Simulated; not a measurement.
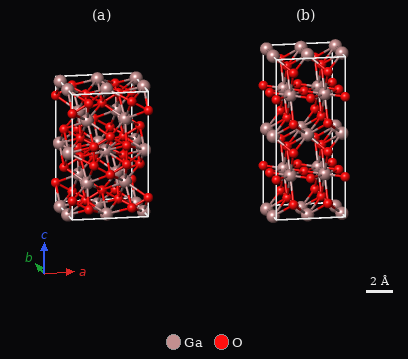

The structure of a crystal of Ga2O3 (built on the K2P3-69 type type) before (left) and after (right) a relaxation, at one scale.

Style: ball-and-stick. Shown: the conventional cell (4 times the calculation's cell), slightly off an axis. Lengths and directions refer to the drawn axes.

All numbers below come from an electronic-structure code, DFT, PBEsol, plane waves, PAW. (plane-wave cutoff 420 eV; k-point mesh 6 × 6 × 6; occupations fermi dirac; smearing width 0.03 eV; no spin polarisation; cell and atoms relaxed; force threshold 0.01 eV/Å; at most 120 steps)

Describe what moved and what it gained.

Answer. The run was cut off at its time limit before the relaxation converged, so the last structure is only a point on the way. The energy falls by 1909 meV per atom in 28 accepted moves (32 points after the start). The largest force component goes from 4.4 to under 0.0001 eV/Å. The pressure goes from 46.03 to 0.00 GPa. The line search rejected the trial steps at points 17, 21 of the run, counted from 0. At 2 points the geometry stayed and the basis and grid were re-selected for the new cell (energy shift of 50.0 meV per atom at most each time). The largest moves relative to the cell, 1.29 Å, are those of O atoms. By element the largest moves are O 1.29 Å, Ga 0.12 Å. The drawn cell changes as follows: a 6.166 → 5.591 Å (−9.3 %), b 6.707 → 5.233 Å (−22.0 %), c 10.225 → 13.092 Å (+28.0 %); the volume changes by −9.4 %. Some distances before and after: Ga–O 2.398 → 3.525 Å, Ga–Ga 3.660 → 2.617 Å, O–O 1.543 → 2.528 Å, O–O 1.542 → 2.332 Å. The space group (tolerance 0.01 Å) goes from Fmmm (No. 69) to Pmmm (No. 47).

The PBEsol relaxation behind this (10 atoms in its input) was stopped at its time limit after 5.7 min of wall time on 4 threads of Arm Neoverse N1, with a peak memory of 0.6 GiB. Command: `dft run input.yaml --threads 4 --pin off --max-ram 4608MiB --backend cpu --events-out ev --progress --plain --runs-dir out`. The host was shared, so the time is rough. The program was a development build.
